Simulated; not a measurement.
**Run report: SiAsH$_{4}$F$_{3}$, geometry relaxation**

The run: geometry relaxation of SiAsH$_{4}$F$_{3}$. Method and program: RKS B3LYP-D4/def2-SVP.

The input holds or restrains some coordinates. It belongs to a series of runs on one base structure; here: pulled along the bonds that form and break, towards end B. Figures and captions count atoms from 1; the log counts them from 0 in places.

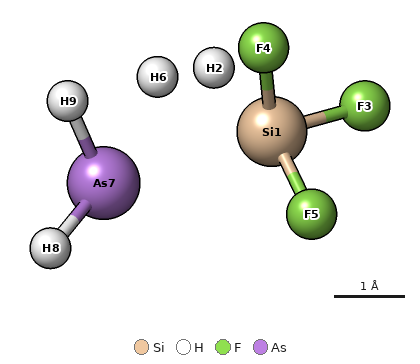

*The input geometry (ball-and-stick view, seen at a tilt; atoms are numbered from 1 in the order of the input).*

Bond lengths as drawn: As–H 1.49 to 1.55 Å and F–Si 1.60 Å.

**Results in brief**

- outcome: converged under the restraints of the input
- total energy: −76924.5197 eV
- mean-field energy: −76924.1704 eV
- largest force (length of the vector) at the end, held atoms and coordinates included: 2.448 eV/Å
- hardware: 2 threads of Intel Xeon @ 2.90GHz (Ice Lake), 16 GiB of memory available, shared host
- wall time: 32 s (CPU time 62 s)
- peak memory: 0.3 GiB

**Input file**
```yaml
crystal:
  periodic: [false, false, false]
  atoms:
    - { symbol: Si, position_ang: [-0.2807, 0.0299, -1.0451] }
    - { symbol: H, position_ang: [-0.6887, 1.1492, 0.4106] }
    - { symbol: F, position_ang: [-1.5523, 0.7525, -1.6917] }
    - { symbol: F, position_ang: [0.9412, 0.9048, -1.5851] }
    - { symbol: F, position_ang: [-0.199, -1.2577, -1.9909] }
    - { symbol: H, position_ang: [-0.7001, 1.0528, 1.3814] }
    - { symbol: As, position_ang: [0.1124, -0.7567, 1.4889] }
    - { symbol: H, position_ang: [1.0415, -1.9887, 1.5961] }
    - { symbol: H, position_ang: [1.3258, 0.114, 1.4357] }
basis:
  gaussian: { orbitals: def2-SVP }
hamiltonian:
  xc: b3lyp
  dispersion: d4
relax:
  f_tol: 0.15
  max_steps: 25
  restrain:
    - { distance: [0, 6], at: 2.3, k: 30.0 }
    - { distance: [5, 1], at: 0.62, k: 30.0 }
    - { distance: [0, 1], at: 2.72, k: 30.0 }
    - { distance: [5, 6], at: 2.8, k: 30.0 }
output:
  orbitals: {}
```

Command:
```bash
dft run input.yaml --threads 2 --pin off --max-ram 3072MiB --backend cpu --events-out ev --progress --plain --runs-dir out
```

**What the program printed**
```
The last accepted step is kept in [file] (removed where the run ends without a failure and the disk answers)
Engine: dft, x86_64-unknown-linux-gnu
Functional definition: B3LYP
  parameter a0 = 0.2
  parameter ax = 0.72
  parameter ac = 0.81
  exchange = (1 - a0 - ax)*slater_x + ax*b88_x + a0*exact_x
  correlation = (1 - ac)*vwn_rpa_c + ac*lyp_c
1138 factors; integrals over basis functions are off by at most 3.6e-4 eV
mean field evaluation 1: about -76917.7852 eV, gradient 5.2e1 eV
mean field evaluation 2: about -76911.0333 eV, gradient 8.5e1 eV
mean field evaluation 4: about -76921.9194 eV, gradient 1.9e0 eV
mean field evaluation 8: about -76921.9384 eV, gradient 2.4e-2 eV
mean field -76921.93839677 eV, -2826.8290965186 hartree, gradient 4.6e-5 eV, S^2 0.000000; 0 other end points of the search recorded, 0 dependent functions left out
the calculation of the forces begins
reference -76921.93862425 eV, -2826.8291048786 hartree; 39, 39 occupied and 73, 73 virtual orbitals, 1138 factors
relax step   1: F+E_penalty+E_count = -76922.29385280 eV  Δ(F+E_penalty+E_count) = +0.000e0 eV  max|allowed force component| = 3.218e0 eV/Å  E_restraint = 24.57417216 eV  max|allowed force component, restraints' pulls added| = 3.331e1 eV/Å  Δτ_max = 0.0000 Å  (25 SCF iters, accepted)
  distance Si 0 - As 6 = 2.6822 Å
  distance H 5 - H 1 = 0.9756 Å
  distance Si 0 - H 1 = 1.8811 Å
  distance H 5 - As 6 = 1.9865 Å
these checks for a lower state are left out or cut short: starts, cluster_reference, orbital_swaps, neighbouring_geometries, increment
1138 factors; integrals over basis functions are off by at most 4.1e-4 eV
mean field evaluation 16: about -76922.2211 eV, gradient 1.2e1 eV
mean field -76922.76340641 eV, -2826.8594150637 hartree, gradient 2.5e-5 eV, S^2 0.000000; 0 other end points of the search recorded, 0 dependent functions left out
[... from here on the field's lines of each further geometry are left out, up to the last ...]
relax step   2: F+E_penalty+E_count = -76923.10190568 eV  Δ(F+E_penalty+E_count) = -8.081e-1 eV  max|allowed force component| = 2.069e0 eV/Å  E_restraint = 11.30434758 eV  max|allowed force component, restraints' pulls added| = 1.716e1 eV/Å  Δτ_max = 0.1948 Å  (28 SCF iters, accepted)
relax step   3: F+E_penalty+E_count = -76923.07321966 eV  Δ(F+E_penalty+E_count) = +2.869e-2 eV  max|allowed force component| = 4.839e0 eV/Å  E_restraint = 3.26798616 eV  max|allowed force component, restraints' pulls added| = 7.975e0 eV/Å  Δτ_max = 0.1947 Å  (29 SCF iters, accepted)
relax step   4: F+E_penalty+E_count = -76923.49261536 eV  Δ(F+E_penalty+E_count) = -4.194e-1 eV  max|allowed force component| = 4.503e0 eV/Å  E_restraint = 0.28492485 eV  max|allowed force component, restraints' pulls added| = 3.355e0 eV/Å  Δτ_max = 0.1947 Å  (29 SCF iters, accepted)
relax step   5: F+E_penalty+E_count = -76924.13462451 eV  Δ(F+E_penalty+E_count) = -6.420e-1 eV  max|allowed force component| = 3.001e0 eV/Å  E_restraint = 0.09467672 eV  max|allowed force component, restraints' pulls added| = 1.787e0 eV/Å  Δτ_max = 0.1953 Å  (28 SCF iters, accepted)
relax step   6: F+E_penalty+E_count = -76924.41217572 eV  Δ(F+E_penalty+E_count) = -2.776e-1 eV  max|allowed force component| = 2.051e0 eV/Å  E_restraint = 0.13181068 eV  max|allowed force component, restraints' pulls added| = 1.266e0 eV/Å  Δτ_max = 0.1951 Å  (27 SCF iters, accepted)
relax step   7: F+E_penalty+E_count = -76924.55540110 eV  Δ(F+E_penalty+E_count) = -1.432e-1 eV  max|allowed force component| = 6.962e-1 eV/Å  E_restraint = 0.36435087 eV  max|allowed force component, restraints' pulls added| = 4.312e0 eV/Å  Δτ_max = 0.1936 Å  (25 SCF iters, rejected (line search))
relax step   8: F+E_penalty+E_count = -76924.49434916 eV  Δ(F+E_penalty+E_count) = -8.217e-2 eV  max|allowed force component| = 2.170e0 eV/Å  E_restraint = 0.12180034 eV  max|allowed force component, restraints' pulls added| = 4.263e-1 eV/Å  Δτ_max = 0.0964 Å  (25 SCF iters, accepted)
relax step   9: F+E_penalty+E_count = -76924.51788809 eV  Δ(F+E_penalty+E_count) = -2.354e-2 eV  max|allowed force component| = 2.252e0 eV/Å  E_restraint = 0.11250500 eV  max|allowed force component, restraints' pulls added| = 2.288e-1 eV/Å  Δτ_max = 0.0996 Å  (24 SCF iters, accepted)
relax step  10: F+E_penalty+E_count = -76924.52569003 eV  Δ(F+E_penalty+E_count) = -7.802e-3 eV  max|allowed force component| = 1.998e0 eV/Å  E_restraint = 0.11362109 eV  max|allowed force component, restraints' pulls added| = 3.388e-1 eV/Å  Δτ_max = 0.1500 Å  (25 SCF iters, accepted)
the calculation of the forces begins
reference -76924.17036328 eV, -2826.9111197752 hartree; 39, 39 occupied and 73, 73 virtual orbitals, 1138 factors
relax step  11: F+E_penalty+E_count = -76924.51946797 eV  Δ(F+E_penalty+E_count) = +6.222e-3 eV  max|allowed force component| = 2.060e0 eV/Å  E_restraint = 0.10404962 eV  max|allowed force component, restraints' pulls added| = 3.877e-2 eV/Å  Δτ_max = 0.0789 Å  (24 SCF iters, accepted)
```

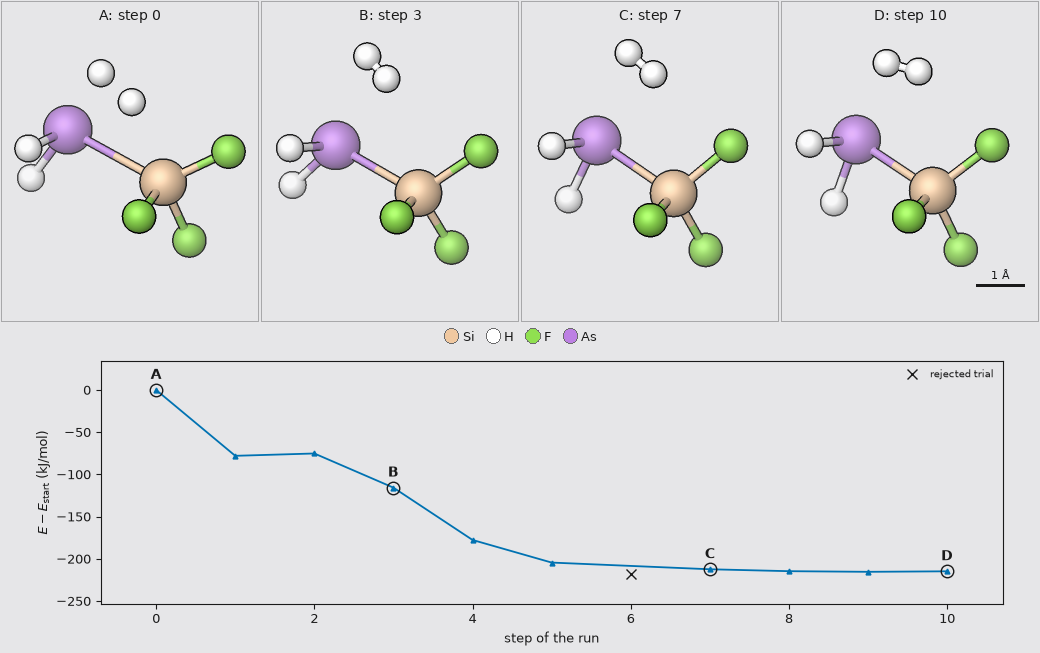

*Frames of the restrained relaxation (ball-and-stick view, seen at a tilt) above the curves, on which the letters mark them (the first geometry is step 0 here and step 1 in the log).*

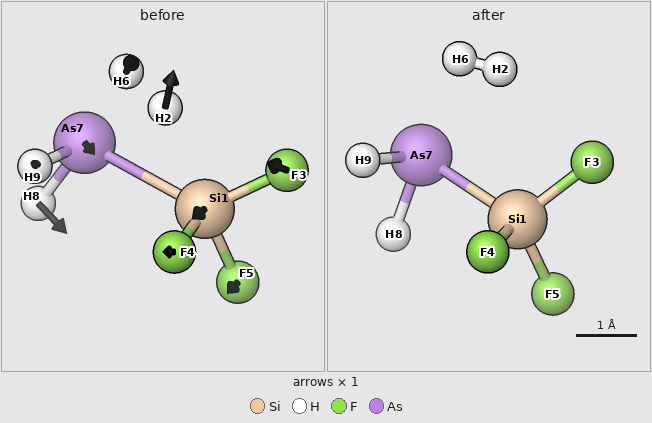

*Before (left) and after (right) the restrained relaxation, at one scale (ball-and-stick view, seen at a tilt). The black arrows give the displacements, at true length.*

Over 10 geometry steps the energy falls by 214.7 kJ/mol. The largest force component goes from 3.2 to 2.1 eV/Å. The line search rejected the trial step at point 6 (counted from 0) and went back. The largest moves after the best rigid fit, 0.73 Å, are those of H2 and H8. Largest moves by element: H 0.73 Å, F 0.53 Å, Si 0.36 Å, As 0.30 Å. Among the contacts that change: Si1–As7 2.682 → 2.315 Å, H2–H6 0.976 → 0.701 Å, As7–H9 1.494 → 1.527 Å, As7–H8 1.547 → 1.530 Å. New bonds form: H2–H6 (0.98 → 0.70 Å). Among the angles that change: Si1–As7–H8 112.8° → 90.8°, F3–Si1–As7 129.1° → 111.7°, F3–Si1–F5 99.5° → 105.8°. (Atoms are counted from 1 in the order of the input.)

```
  distance Si 0 - As 6 = 2.3150 Å
  distance H 5 - H 1 = 0.7014 Å
  distance Si 0 - H 1 = 2.7268 Å
  distance H 5 - As 6 = 2.8057 Å
1138 factors; integrals over basis functions are off by at most 4.0e-4 eV
mean field -76924.17014265 eV, -2826.9111116671 hartree, gradient 6.5e-5 eV, S^2 0.000000; 1 other end points of the search recorded, 0 dependent functions left out
the calculation of the forces begins
reference -76924.17036328 eV, -2826.9111197752 hartree; 39, 39 occupied and 73, 73 virtual orbitals, 1138 factors
Total energy: -76924.51968860 eV, -2826.9239572440 hartree
Atom 0 at    -0.083453    -0.246807    -0.944984 Å, force     0.043983     0.004899    -0.510838 eV/Å
Atom 1 at    -1.099699     1.702092     0.668899 Å, force    -1.409119     0.013838    -1.944251 eV/Å
Atom 2 at    -1.503157     0.462603    -1.237536 Å, force    -0.000859     0.002977    -0.002846 eV/Å
Atom 3 at     1.046341     0.805452    -1.402794 Å, force    -0.009738    -0.001881     0.002157 eV/Å
Atom 4 at    -0.003527    -1.500152    -1.953578 Å, force     0.003790    -0.012452    -0.004353 eV/Å
Atom 5 at    -0.717412     1.737778     1.255920 Å, force     1.288912     0.297599     2.059837 eV/Å
Atom 6 at     0.085360    -0.950624     1.253998 Å, force     0.073343    -0.293072     0.401879 eV/Å
Atom 7 at     1.062308    -2.056217     0.848157 Å, force     0.010645     0.000353     0.002495 eV/Å
Atom 8 at     1.213339     0.045975     1.511818 Å, force    -0.000958    -0.012261    -0.004081 eV/Å
Dipole moment:     0.117715    -0.083478     0.415874 e Å
```

**Trajectory as extended XYZ (Å, eV, eV/Å), 11 frames, from step=1 to step=11**
```
9
Properties=species:S:1:pos:R:3:forces:R:3 step=1 energy=-76922.29385
Si   -0.2807    0.0299   -1.0451    0.8671  -1.4104   0.0245
H    -0.6887    1.1492    0.4106   -0.3870   0.9344   3.2181
F    -1.5523    0.7525   -1.6917   -0.9152   0.3764   0.4455
F     0.9412    0.9048   -1.5851    0.7237   0.5729   0.3215
F    -0.1990   -1.2577   -1.9909    0.0272  -0.9364   0.0249
H    -0.7001    1.0528    1.3814   -0.4569   1.2319  -2.4562
As    0.1124   -0.7567    1.4889   -0.2007  -1.0752  -1.5195
H     1.0415   -1.9887    1.5961   -0.0732  -0.2114   0.0794
H     1.3258    0.1140    1.4357    0.4151   0.5178  -0.1382
9
Properties=species:S:1:pos:R:3:forces:R:3 step=2 energy=-76923.10191
Si   -0.2472   -0.0493   -1.0671    0.3450   0.7303   0.6159
H    -0.7253    1.2451    0.5762   -0.2917   0.8144  -0.1381
F    -1.5418    0.7397   -1.6766    0.0561  -0.2433   1.0730
F     0.9454    0.9001   -1.5810    0.3932   0.2337   0.4072
F    -0.1948   -1.2893   -2.0126    0.0884  -2.0694  -1.0543
H    -0.7641    1.1995    1.3312   -0.2474   0.4743   0.2866
As    0.1522   -0.8582    1.3993   -1.2063   1.2915  -0.5870
H     1.0496   -2.0021    1.5969    0.9193  -1.3147  -0.5935
H     1.3261    0.1146    1.4338   -0.0565   0.0832  -0.0098
9
Properties=species:S:1:pos:R:3:forces:R:3 step=3 energy=-76923.07322
Si   -0.1938   -0.1541   -1.0788   -0.1417   3.0315   0.5871
H    -0.7846    1.3863    0.6964    0.1178   0.6610  -4.8390
F    -1.5160    0.7148   -1.6373    0.9135  -1.0541   1.5021
F     0.9493    0.8911   -1.5712    0.1164  -0.3463   0.5036
F    -0.1884   -1.3437   -2.0497    0.0861  -2.8000  -1.8572
H    -0.8325    1.3650    1.3537   -0.4400   0.0360   4.8306
As    0.1749   -0.9354    1.2817   -1.4301   2.3741   0.1944
H     1.0740   -2.0338    1.5705    1.2553  -1.5926  -0.8470
H     1.3172    0.1099    1.4347   -0.4774  -0.3096  -0.0746
9
Properties=species:S:1:pos:R:3:forces:R:3 step=4 energy=-76923.49261
Si   -0.1262   -0.2403   -1.0725   -0.4780   3.0620  -0.5351
H    -0.8468    1.5334    0.7595    0.2092   0.3369  -4.5034
F    -1.4764    0.6556   -1.5435    1.1327  -1.2965   1.4391
F     0.9709    0.8646   -1.5538    0.1093  -0.6178   0.4362
F    -0.1731   -1.4136   -2.0907    0.1021  -1.9444  -1.3087
H    -0.9056    1.5322    1.4216   -0.4217   0.0906   4.4820
As    0.1673   -0.9584    1.1758   -0.7712   1.5728   1.1438
H     1.1015   -2.0694    1.4793    0.6735  -0.8843  -0.9970
H     1.2886    0.0958    1.4241   -0.5559  -0.3193  -0.1568
9
Properties=species:S:1:pos:R:3:forces:R:3 step=5 energy=-76924.13463
Si   -0.0607   -0.2775   -1.0504   -0.9208   1.9228  -0.8701
H    -0.8857    1.5982    0.7502    0.0744   0.0740  -2.9789
F    -1.4452    0.5838   -1.3886    0.9336  -0.9159   0.8743
F     1.0179    0.8322   -1.5354    0.2003  -0.5331   0.2295
F    -0.1489   -1.4624   -2.0977    0.2365  -0.8802  -0.4836
H    -0.9465    1.6416    1.4363   -0.2619   0.2933   3.0007
As    0.1215   -0.9254    1.1861   -0.0086   0.1629   0.9774
H     1.1054   -2.0942    1.2856   -0.0119   0.0006  -0.7183
H     1.2424    0.1037    1.4138   -0.2417  -0.1243  -0.0309
9
Properties=species:S:1:pos:R:3:forces:R:3 step=6 energy=-76924.41218
Si   -0.0347   -0.2870   -1.0184   -0.8796   1.0404  -0.7890
H    -0.9526    1.6231    0.7162   -0.2428  -0.0134  -1.9809
F    -1.4276    0.5432   -1.2848    0.5583  -0.4994   0.3848
F     1.0618    0.7966   -1.4998    0.1952  -0.3759   0.0619
F    -0.1246   -1.4965   -2.0649    0.2668  -0.2865  -0.0651
H    -0.9320    1.7063    1.4199    0.0672   0.3597   2.0512
As    0.0932   -0.9023    1.2155    0.3901  -0.6642   0.5571
H     1.1001   -2.0913    1.0905   -0.3504   0.4359  -0.2596
H     1.2166    0.1080    1.4257   -0.0048   0.0034   0.0396
9
Properties=species:S:1:pos:R:3:forces:R:3 step=7 energy=-76924.55540 accepted=F
Si   -0.0348   -0.2744   -0.9739   -0.5605   0.5695  -0.6597
H    -1.1386    1.6458    0.6675    0.0619   0.2132   0.4138
F    -1.4261    0.5349   -1.2295    0.2635  -0.2662   0.0835
F     1.0937    0.7771   -1.4459    0.0908  -0.2696  -0.0182
F    -0.0947   -1.5154   -1.9959    0.1905  -0.0227   0.0101
H    -0.8072    1.7515    1.3537   -0.1911   0.1015  -0.2865
As    0.0944   -0.9216    1.2390    0.3843  -0.6962   0.3794
H     1.0918   -2.0791    0.9281   -0.2835   0.3597   0.0267
H     1.2215    0.0812    1.4567    0.0441   0.0107   0.0509
9
Properties=species:S:1:pos:R:3:forces:R:3 step=8 energy=-76924.49435
Si   -0.0568   -0.2652   -1.0010   -0.1784   0.2424  -0.5918
H    -0.9856    1.6615    0.7012   -0.3685   0.0612  -2.0745
F    -1.4496    0.5245   -1.2601    0.1947  -0.1458   0.0990
F     1.0866    0.7688   -1.4766    0.0016  -0.1678   0.0056
F    -0.0802   -1.5112   -2.0186    0.0968  -0.0319   0.0143
H    -0.9174    1.7077    1.4030    0.2116   0.2700   2.1696
As    0.0958   -0.9047    1.2232    0.1930  -0.4813   0.5023
H     1.0792   -2.0756    0.9977   -0.1727   0.2372  -0.1670
H     1.2281    0.0943    1.4312    0.0220   0.0160   0.0424
9
Properties=species:S:1:pos:R:3:forces:R:3 step=9 energy=-76924.51789
Si   -0.0722   -0.2571   -0.9690    0.0424  -0.0126  -0.5522
H    -1.0104    1.7142    0.6698   -0.6163   0.1597  -2.1436
F    -1.4822    0.4791   -1.2422    0.0200  -0.0008  -0.0071
F     1.0663    0.7796   -1.4426   -0.0119  -0.0186   0.0129
F    -0.0219   -1.5105   -1.9797    0.0006  -0.0045   0.0304
H    -0.8610    1.7161    1.3581    0.4784   0.1521   2.2521
As    0.0923   -0.9212    1.2432    0.1189  -0.3623   0.4247
H     1.0553   -2.0675    0.9013   -0.0497   0.0913  -0.0408
H     1.2338    0.0674    1.4609    0.0177  -0.0044   0.0237
9
Properties=species:S:1:pos:R:3:forces:R:3 step=10 energy=-76924.52569
Si   -0.0884   -0.2419   -0.9303    0.1285  -0.0909  -0.5934
H    -1.0787    1.7641    0.6249   -1.0952   0.2728  -1.8656
F    -1.5133    0.4477   -1.2290   -0.0808   0.0351  -0.0106
F     1.0282    0.8239   -1.3886   -0.0023   0.0033   0.0101
F     0.0091   -1.4959   -1.9402   -0.0008   0.0389   0.0328
H    -0.7563    1.7139    1.2508    0.9887   0.0261   1.9982
As    0.0976   -0.9569    1.2616    0.0722  -0.2632   0.4460
H     1.0539   -2.0712    0.8372    0.0139  -0.0234  -0.0050
H     1.2480    0.0165    1.5136   -0.0242   0.0014  -0.0126
9
Properties=species:S:1:pos:R:3:forces:R:3 step=11 energy=-76924.51947
Si   -0.0835   -0.2468   -0.9450    0.0440   0.0049  -0.5108
H    -1.0997    1.7021    0.6689   -1.4091   0.0138  -1.9443
F    -1.5032    0.4626   -1.2375   -0.0009   0.0030  -0.0028
F     1.0463    0.8055   -1.4028   -0.0097  -0.0019   0.0022
F    -0.0035   -1.5002   -1.9536    0.0038  -0.0125  -0.0044
H    -0.7174    1.7378    1.2559    1.2889   0.2976   2.0598
As    0.0854   -0.9506    1.2540    0.0733  -0.2931   0.4019
H     1.0623   -2.0562    0.8482    0.0106   0.0004   0.0025
H     1.2133    0.0460    1.5118   -0.0010  -0.0123  -0.0041
```

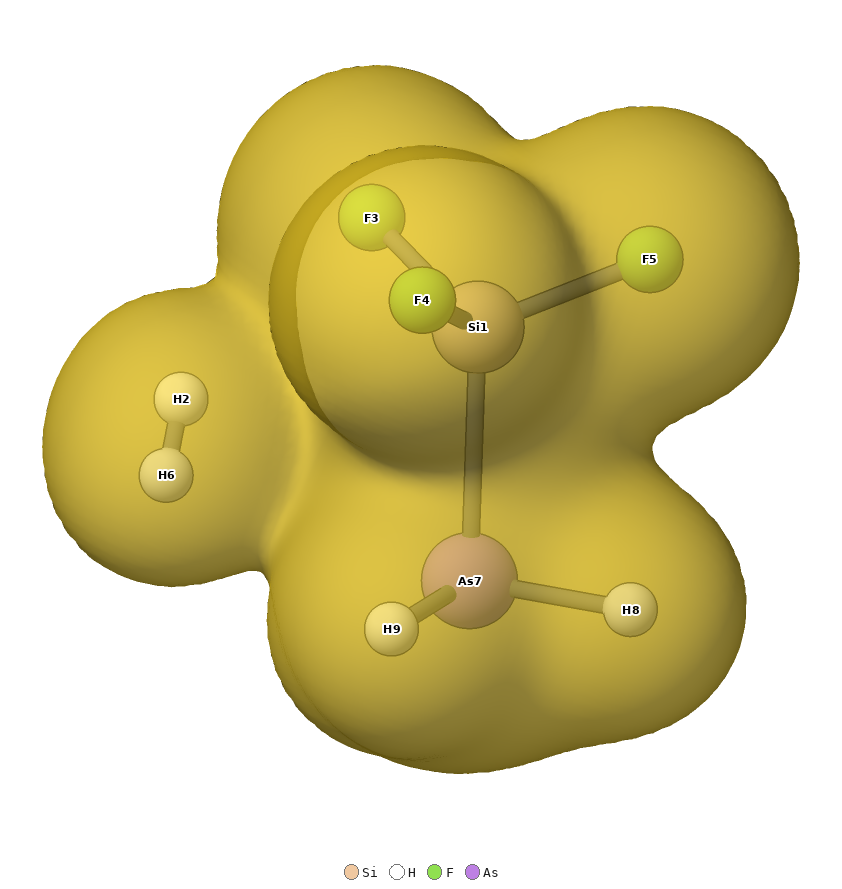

*Isosurface of the electron density at 0.04 e/Å³ (yellow), seen face on.*

At this value the surface is in one piece. On the grid the lowest density along these lines, outside the cores, is 0.07 e/Å³ (Si···H, 2.73 Å), 0.88 e/Å³ (Si–F, 1.61 Å), 0.69 e/Å³ (Si–As, 2.32 Å) and 1.9 e/Å³ (H–H, 0.70 Å).

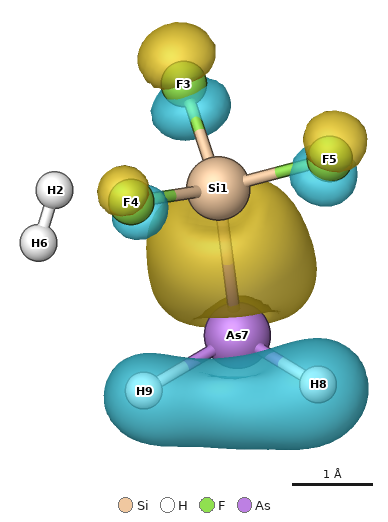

*One frontier orbital at ±0.15 Å⁻³ᐟ² (yellow and cyan are the two phases), seen at a tilt.*

The HOMO−1, at −9.72 eV. By Hirshfeld shares it lies mainly on As7 (45 %), Si1 (20 %), H8 (10 %) and F3 (10 %).
